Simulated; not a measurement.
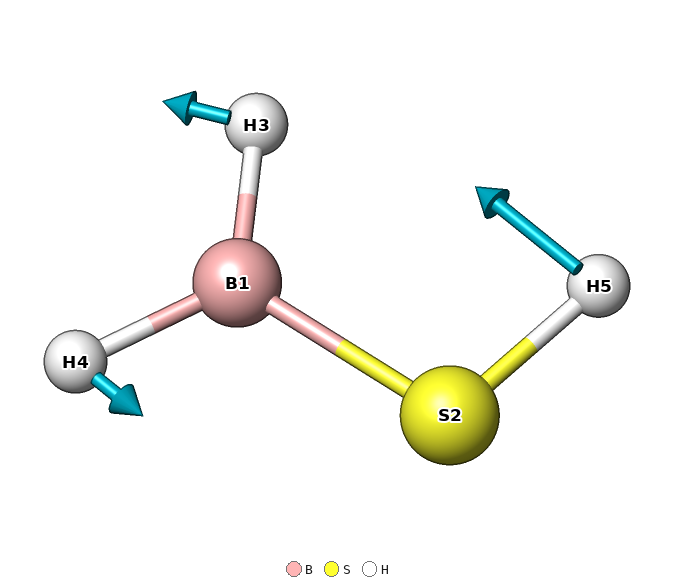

The arrows show one normal mode. Harmonic vibrations computed with RKS PBE0-D4/def2-TZVP at a stationary point of the same level.

Describe the motion.

Answer. Mostly angle bending.

At what wavenumber does it lie?

Answer. 966 cm⁻¹; it is mode 5 of 9 counted from the lowest.

Time and hardware: the PBE0-D4/def2-TZVP vibrational analysis behind this (5 atoms in its input) took 18 s (wall time) on 2 threads of Intel Xeon Platinum 8259CL. The host was shared with other jobs. The program was a development build.
